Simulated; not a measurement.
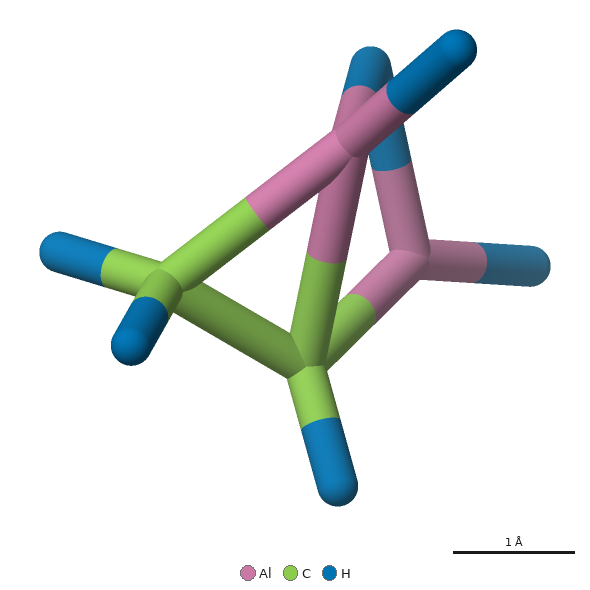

Starting geometry of the run.

Input:

```yaml
crystal:
  periodic: [false, false, false]
  atoms:
    - {symbol: Al, position_ang: [-1.286956, 0.968848, -0.497554]}
    - {symbol: C, position_ang: [-0.601224, -0.721231, -0.116452]}
    - {symbol: C, position_ang: [0.447058, -0.909599, 0.967583]}
    - {symbol: Al, position_ang: [1.163494, 0.386841, -0.278637]}
    - {symbol: H, position_ang: [-2.386813, 1.850403, -1.191399]}
    - {symbol: H, position_ang: [0.147412, 1.808543, 0.034796]}
    - {symbol: H, position_ang: [-0.920489, -1.608328, -0.659754]}
    - {symbol: H, position_ang: [0.938523, -1.882604, 0.941416]}
    - {symbol: H, position_ang: [0.168813, -0.646419, 1.983791]}
    - {symbol: H, position_ang: [2.413482, 0.702346, -1.180890]}
basis:
  gaussian: {orbitals: def2-SVP}
hamiltonian: {xc: {name: PBE}, dispersion: d3bj}
md: {timestep: 0.5 fs, n_steps: 30, ensemble: nvt_langevin, temperature: 300, initial_velocities: maxwell_boltzmann, friction: 0.01, seed: 619}
```

It was started with:

```sh
dft run in.yaml --threads 2 --pin off --events-out ev --progress --plain --max-ram 4352MiB
```

What the program printed (its end):

```
mean field -15347.40286572 eV, -564.0066524719 hartree, gradient 1.7e-5 eV, S^2 0.000000; 1 other end points of the search recorded, 0 dependent functions left out
the calculation of the forces begins
reference -15347.40290875 eV, -564.0066540533 hartree; 22, 22 occupied and 72, 72 virtual orbitals, 1050 factors
md step    30: t =    15.00 fs  T =   167.3 K  F+E_penalty+E_count = -15347.60698433 eV  E_kin = 0.216275 eV  (29 SCF iters)
Total energy: -15347.60702736 eV, -564.0141552738 hartree
Atom 0 at    -1.275795     0.929124    -0.500876 Å, force    -0.461523     1.176247    -0.176851 eV/Å
Atom 1 at    -0.551948    -0.717014    -0.104268 Å, force    -0.973957    -1.292094    -0.326741 eV/Å
Atom 2 at     0.416802    -0.951359     0.995500 Å, force     0.947887    -0.274496     0.746512 eV/Å
Atom 3 at     1.146475     0.425817    -0.276642 Å, force     0.516346    -0.360308     0.598468 eV/Å
Atom 4 at    -2.326042     1.919986    -1.126353 Å, force    -0.212733    -0.036068    -0.162174 eV/Å
Atom 5 at     0.178912     1.889723    -0.192997 Å, force     0.005806    -0.174649     0.253910 eV/Å
Atom 6 at    -1.024875    -1.599604    -0.604289 Å, force     0.275333     0.190990    -0.037121 eV/Å
Atom 7 at     0.981077    -1.938759     0.897467 Å, force    -0.422452     0.809438     0.230664 eV/Å
Atom 8 at     0.124232    -0.746315     2.069318 Å, force     0.198625    -0.108171    -0.795057 eV/Å
Atom 9 at     2.595154     0.643047    -0.841556 Å, force     0.126667     0.069111    -0.331610 eV/Å
Dipole moment:    -0.278712     0.065875    -0.072599 e Å
```

The calculation finished and met its thresholds.

Run time: the run behind this (10 atoms in its input) took 56 s on 2 threads of Arm Neoverse V1. The host was shared with other jobs. The program was a development build.
